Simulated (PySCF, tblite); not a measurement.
# GaBr3: bond homolysis, part 2 of 2

tblite 0.8.0 and PySCF 2.14.0. Atoms count from 0. The steps go on from the part before.

## 8. Vibrational analysis with GFN2-xTB

Job settings and geometry (Å):

```
{"job": {"kind": "ir", "xc": "GFN2-xTB", "basis": "xTB"}, "charge": 0, "multiplicity": 2}
Ga     0.028420    -0.083363    -0.014454
Br    -2.158347     0.945094    -0.031029
Br     1.940621     1.393038    -0.032992
```

The program printed:

```text
mode    cm-1     km/mol
  1      49.1      7.10
  2     199.0      8.60
  3     230.6      5.95
ZPE 2.863  H(298)-E 17.803  G(298)-E -80.477 kJ/mol  S 329.63 J/(mol K)
```

Which atoms move in the most intense modes:

| cm⁻¹ | km/mol | atoms |
| --- | --- | --- |
| 49 | 7.1 | Br2 36 %, Br1 36 %, Ga0 27 % |
| 199 | 8.6 | Ga0 42 %, Br1 29 %, Br2 29 % |
| 231 | 6.0 | Ga0 63 %, Br2 19 %, Br1 18 % |

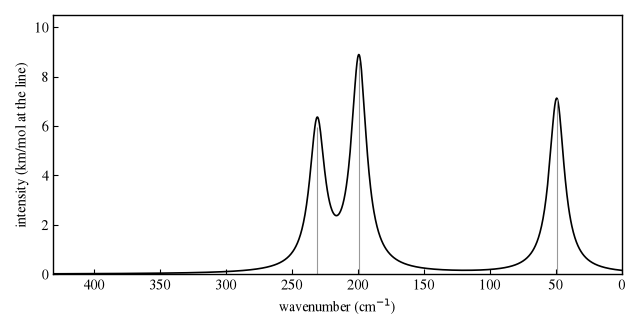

The infrared spectrum from these modes, unscaled. Lines are broadened to a width of 14 cm⁻¹ (Lorentzian).

## 9. Relaxing the molecule at PBE0-D3(BJ)/def2-SVP

This step treats GaBr₂ radical, labelled `[Br][Ga][Br]` (the label fixes atoms and charge, not where charge and spin sit).

Job settings and geometry (Å):

```
{"job": {"xc": "PBE0", "basis": "def2-SVP", "d3": "d3bj", "grid": 1, "kind": "geom"}, "charge": 0, "multiplicity": 2}
Ga     0.028420    -0.083363    -0.014454
Br    -2.158347     0.945094    -0.031029
Br     1.940621     1.393038    -0.032992
```

The program printed:

```text
step   0  E = -7071.53541948  max force = 0.019589
step   1  E = -7071.53855484  max force = 0.004352
step   2  E = -7071.53887812  max force = 0.002632
step   3  E = -7071.53869098  max force = 0.002201
step   4  E = -7071.53904112  max force = 0.000565
step   5  E = -7071.53901495  max force = 0.000133
step   6  E = -7071.53902913  max force = 0.000322
step   7  E = -7071.53903536  max force = 0.000440
step   8  E = -7071.53903832  max force = 0.000512
step   9  E = -7071.53903687  max force = 0.000470
step  10  E = -7071.53903613  max force = 0.000453
step  11  E = -7071.53903575  max force = 0.000445
step  12  E = -7071.53903541  max force = 0.000439
step  13  E = -7071.53903506  max force = 0.000431
step  14  E = -7071.53903471  max force = 0.000423
step  15  E = -7071.53903435  max force = 0.000415
step  16  E = -7071.53903400  max force = 0.000411
step  17  E = -7071.53903364  max force = 0.000403
step  18  E = -7071.53903328  max force = 0.000395
step  19  E = -7071.53903292  max force = 0.000386
step  20  E = -7071.53903256  max force = 0.000383
optimisation converged
```

Wall time 2.4 min (1 thread of Arm Neoverse V2, shared host); peak memory 0.47 GiB.

Relaxation path: (the energy doesn't fall at every step)

| step | energy from step 0 (eV) | largest force component (eV/Å) |
| --- | --- | --- |
| 0 | 0.0000 | 1.0073 |
| 1 | -0.0853 | 0.2238 |
| 2 | -0.0941 | 0.1353 |
| 3 | -0.0890 | 0.1132 |
| 4 | -0.0985 | 0.0291 |
| 5 | -0.0978 | 0.0068 |
| 6 | -0.0982 | 0.0166 |
| 7 | -0.0984 | 0.0226 |
| 8 | -0.0985 | 0.0263 |
| 9 | -0.0984 | 0.0242 |
| 10 | -0.0984 | 0.0233 |
| 11 | -0.0984 | 0.0229 |
| 12 | -0.0984 | 0.0226 |
| 13 | -0.0984 | 0.0222 |
| 14 | -0.0984 | 0.0218 |
| 15 | -0.0984 | 0.0213 |
| 16 | -0.0984 | 0.0211 |
| 17 | -0.0983 | 0.0207 |
| 18 | -0.0983 | 0.0203 |
| 19 | -0.0983 | 0.0198 |
| 20 | -0.0983 | 0.0197 |

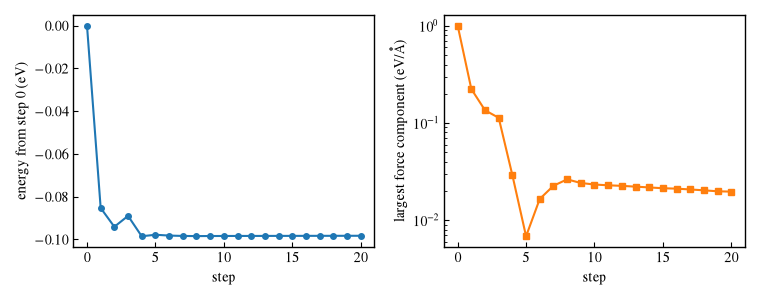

Energy and largest force along the relaxation.

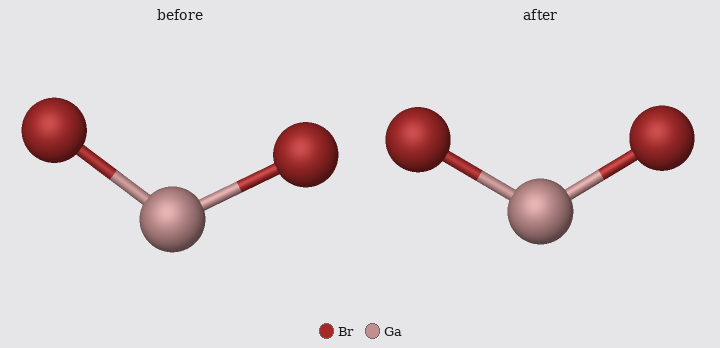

Before and after, at one scale.

Close pairs (by a distance rule), those that changed most:

```csv
bond,before (Å),after (Å),change (Å)
Ga0–Br2,2.416,2.314,-0.102
Ga0–Br1,2.417,2.315,-0.102
```

The end geometry stands in the next job.

```csv
at the end point,value
point group (found at 0.08 Å tolerance),C2v
"rotational constants (GHz, main isotopes)","7.515, 0.809, 0.731"
dipole moment (D),1.53
⟨S²⟩,0.754
```

## 10. Harmonic vibrations (GaBr2 radical): PBE0-D3(BJ)/def2-SVP

Job settings and geometry (Å):

```
{"job": {"xc": "PBE0", "basis": "def2-SVP", "d3": "d3bj", "grid": 2, "kind": "hessian"}, "charge": 0, "multiplicity": 2}
Ga     0.103235    -0.019914    -0.016128
Br    -2.090716     0.718929    -0.026138
Br     1.798111     1.555709    -0.036186
```

The program printed:

```text
coarse grid: 22080 points
cycle   1  E = -7071.4824808495  dE = -2.439e+00  |g| = 3.572e-01  |ddm| = 1.492e+00
cycle   2  E = -7071.4176509386  dE =  6.483e-02  |g| = 5.346e-01  |ddm| = 1.022e+00
cycle   3  E = -7071.5384492743  dE = -1.208e-01  |g| = 4.275e-02  |ddm| = 6.033e-01
cycle   4  E = -7071.5389445875  dE = -4.953e-04  |g| = 1.048e-02  |ddm| = 4.256e-02
cycle   5  E = -7071.5390150202  dE = -7.043e-05  |g| = 4.346e-03  |ddm| = 2.516e-02
cycle   6  E = -7071.5390318569  dE = -1.684e-05  |g| = 5.105e-04  |ddm| = 9.431e-03
cycle   7  E = -7071.5390325226  dE = -6.657e-07  |g| = 1.130e-04  |ddm| = 2.688e-03
final grid: 39440 points
cycle   8  E = -7071.5389829189  dE = -8.158e-08  |g| = 6.403e-05  |ddm| = 5.711e-04
cycle   9  E = -7071.5389829230  dE = -4.187e-09  |g| = 6.864e-05  |ddm| = 2.485e-04
cycle  10  E = -7071.5389829261  dE = -3.060e-09  |g| = 1.825e-05  |ddm| = 1.016e-04
cycle  11  E = -7071.5389829266  dE = -4.784e-10  |g| = 9.923e-06  |ddm| = 5.769e-05
cycle  12  E = -7071.5389829267  dE = -1.110e-10  |g| = 2.241e-06  |ddm| = 3.002e-05
cycle  13  E = -7071.5389829267  dE = -9.095e-12  |g| = 1.078e-06  |ddm| = 5.970e-06
converged SCF energy = -7071.5389829267

mode    cm-1
  1      79.1
  2     257.3
  3     320.2
ZPE 3.927  H(298)-E 18.168  G(298)-E -78.103 kJ/mol  S 322.89 J/(mol K)
```

Wall time 1.7 min (1 thread of Arm Neoverse V2, shared host); peak memory 1.5 GiB.

Zero-point energy 3.93 kJ/mol (xTB gave 2.86).

## 11. Single point (GaBr₂ radical): M06-2X/def2-TZVP

Geometry: PBE0-D3(BJ)/def2-SVP.

Job settings and geometry (Å):

```
{"job": {"kind": "sp", "xc": "M06-2X", "basis": "def2-TZVP", "grid": 3}, "charge": 0, "multiplicity": 2}
Ga     0.103235    -0.019914    -0.016128
Br    -2.090716     0.718929    -0.026138
Br     1.798111     1.555709    -0.036186
```

The program printed:

```text
coarse grid: 22080 points
cycle   1  E = -7073.2705708911  dE = -2.456e+00  |g| = 3.827e-01  |ddm| = 1.501e+00
cycle   2  E = -7073.2670353839  dE =  3.536e-03  |g| = 4.503e-01  |ddm| = 7.890e-01
cycle   3  E = -7073.3295453953  dE = -6.251e-02  |g| = 4.579e-02  |ddm| = 3.150e-01
cycle   4  E = -7073.3300773942  dE = -5.320e-04  |g| = 9.347e-03  |ddm| = 4.128e-02
cycle   5  E = -7073.3302127875  dE = -1.354e-04  |g| = 3.280e-03  |ddm| = 3.466e-02
cycle   6  E = -7073.3302294549  dE = -1.667e-05  |g| = 1.344e-03  |ddm| = 1.259e-02
cycle   7  E = -7073.3302317475  dE = -2.293e-06  |g| = 4.285e-04  |ddm| = 3.677e-03
final grid: 61752 points
cycle   8  E = -7073.3313637689  dE = -2.442e-06  |g| = 1.024e-03  |ddm| = 5.064e-03
cycle   9  E = -7073.3313639092  dE = -1.402e-07  |g| = 1.019e-03  |ddm| = 1.320e-03
cycle  10  E = -7073.3313640894  dE = -1.802e-07  |g| = 8.384e-05  |ddm| = 4.831e-04
cycle  11  E = -7073.3313641046  dE = -1.524e-08  |g| = 5.676e-05  |ddm| = 3.160e-04
cycle  12  E = -7073.3313641076  dE = -2.959e-09  |g| = 1.940e-05  |ddm| = 9.956e-05
converged SCF energy = -7073.3313641076
```

Wall time 16 s (1 thread of Arm Neoverse V2, shared host); peak memory 0.58 GiB.

## 12. Bond homolysis: M06-2X/def2-TZVP

This step combines the energies above: geometries from PBE0-D3(BJ)/def2-SVP, zero-point and thermal terms from PBE0-D3(BJ)/def2-SVP.

Job settings and geometry (Å):

```
{"job": {"kind": "bd", "cap": 8, "geom": {"xc": "PBE0", "basis": "def2-SVP", "d3": "d3bj", "grid": 1}, "hess": 1, "level": {"xc": "M06-2X", "basis": "def2-TZVP", "grid": 3}}, "charge": 0, "multiplicity": 1}
Br     0.232142    -2.250356     0.007538
Ga     0.012933     0.002269    -0.010277
Br    -2.061300     0.908994    -0.007542
Br     1.836099     1.348581    -0.035549
```

Output (the driver's rows laid out field by field):

```text
homolysis bond by bond, M06-2X/def2-TZVP // PBE0-D3(BJ)/def2-SVP

row 1
  atoms                   0 1
  elements                Br Ga
  length                  2.2633
  fragments               formula Br, charge 0, multiplicity 2, smiles [Br], kept yes, pieces 1; formula Br2Ga, charge 0, multiplicity 2, smiles [Br][Ga][Br], kept yes, pieces 1, point_group C2v, largest_spin Ga 0.68
  electronic              354.34
  zero_kelvin             350.94
  enthalpy                352.36
  free_energy             308.58
```

Wall time 9.7 min (1 thread of Arm Neoverse V2, shared host); peak memory 0.58 GiB.

Some single points behind these values are not shown above.

Dissociation energies (kJ/mol, gas phase, 298 K for the thermal columns):

| bond | fragments | electronic | enthalpy | free energy |
| --- | --- | --- | --- | --- |
| Br0–Ga1 | [Br] + [Br][Ga][Br] | 354.3 | 352.4 | 308.6 |

## 13. Outcome

The summary covers parts 1 to 2.

| quantity | value |
| --- | --- |
| strongest single infrared mode (GFN2-xTB) | 320 cm⁻¹, 26 km/mol |
| zero-point energy (GFN2-xTB) | 1.5 kcal/mol |
| point group | D3h |
| rotational constants (main isotopes) | 0.84, 0.82, 0.42 GHz |
| bond enthalpy (ΔH), Br0–Ga1 (M06-2X/def2-TZVP) | 352.4 kJ/mol |

What this shows: No mode is imaginary among the 6: a minimum at this level. Unscaled tight-binding wavenumbers are off by several per cent, some by more. Its intensities can rank the bands wrongly. Over 9 steps the energy fell by 0.019 eV; of the close pairs, Br0–Ga1 changed most, 2.294 to 2.263 Å (PBE0/def2-SVP). Steps that list no spin-orbit terms leave them out, which matters at and beside the heavy atoms. The bond enthalpy (ΔH) at Br0–Ga1 is 352.4 kJ/mol at M06-2X/def2-TZVP; zero-point and thermal terms move it by -1.9 kJ/mol from the electronic value.
